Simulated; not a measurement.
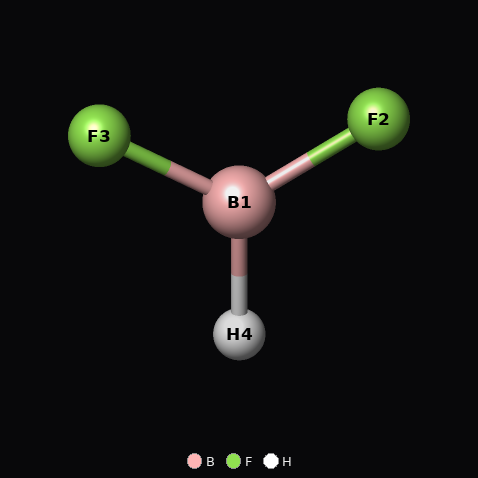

Atoms carry their numbers in the input. The geometry was computed by an optimisation with PBE0-D4/def2-TZVP.

Give these bond angles: F2–B1–F3, F2–B1–H4.

```json
{"angle": "F2–B1–F3", "degrees": "118.1"}
{"angle": "F2–B1–H4", "degrees": "121.0"}
```

Cost: the PBE0-D4/def2-TZVP relaxation behind this (4 atoms in its input) needed 7.5 s (wall time) on 4 threads of Intel Xeon at 2.5 GHz. The host was shared, so the time is rough. The program was a development build.
